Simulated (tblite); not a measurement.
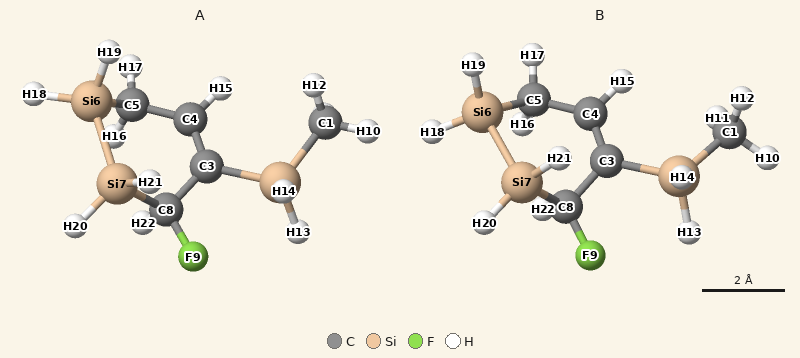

Two geometries of C$_{5}$H$_{13}$FSi$_{3}$, drawn at one scale. One is the start of a relaxation, the other its converged end. A ball-and-stick model, seen at a tilt.

The calculation used tblite, GFN2-xTB geometry optimisation, gas phase. 

Which one is relaxed?

Answer. Structure A is the relaxed one. The largest move after the best rigid fit is that of an H atom, 1.05 Å. Largest moves by element: H 1.05 Å, Si 0.38 Å, C 0.31 Å, F 0.28 Å. Near-neighbour distances that change, for instance: Si–Si 2.243 → 2.313 Å, C–Si 1.838 → 1.897 Å, C–Si 1.882 → 1.936 Å, C–Si 1.873 → 1.924 Å. Among the angles between lasting bonds that change: Si–Si–H 106.2° → 117.4°, H–Si–H 116.0° → 107.4°, Si–Si–H 109.1° → 117.5°. Groups turn about C–Si by about 30°, Si–Si by about 30°, C–Si by about 25°. After 127 geometry steps the energy has fallen by 0.690 eV. Cost: 2.1 s on 1 thread of Intel(R) Xeon(R) Processor @ 2.70GHz (shared host).
